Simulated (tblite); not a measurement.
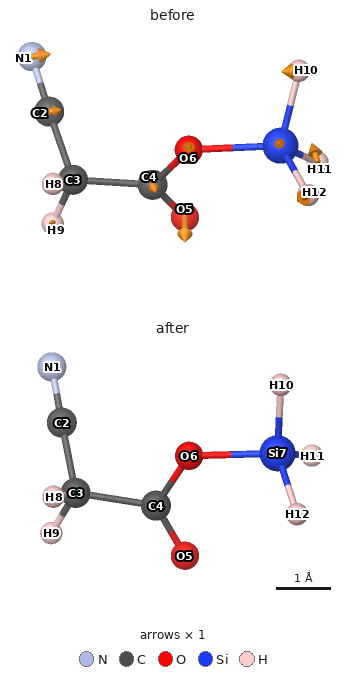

The structure of C3H5NO2Si before (top) and after (bottom) a relaxation, at one scale. The orange arrows give the displacements, at their true length.

A ball-and-stick model, seen at a tilt.

Computed with GFN2-xTB geometry optimisation, gas phase (tblite 0.8.0). 

Q: Summarise the run.

A: The largest move after the best rigid fit is that of O5, 0.70 Å. Largest moves by element: O 0.70 Å, H 0.43 Å, N 0.40 Å, C 0.25 Å, Si 0.20 Å. Near-neighbour distances that change, for instance: C4–O6 1.389 → 1.314 Å, O6–Si7 1.730 → 1.672 Å, C2–C3 1.489 → 1.440 Å, C4–O5 1.236 → 1.198 Å. Among the angles between lasting bonds that change: O6–Si7–H10 107.1° → 97.2°, H10–Si7–H11 106.0° → 115.1°, O6–Si7–H12 112.8° → 107.5°. Among other motions, groups turn about O6–Si7 by about 35°, C3–C4 by about 25°. After 79 geometry steps the energy has fallen by 0.511 eV.

Cost: the GFN2-xTB geometry optimisation behind this (12 atoms in its input) needed 0.62 s on one thread of Intel Xeon Platinum 8259CL, with a peak memory of 0.18 GiB. The host was shared, so the time is rough.
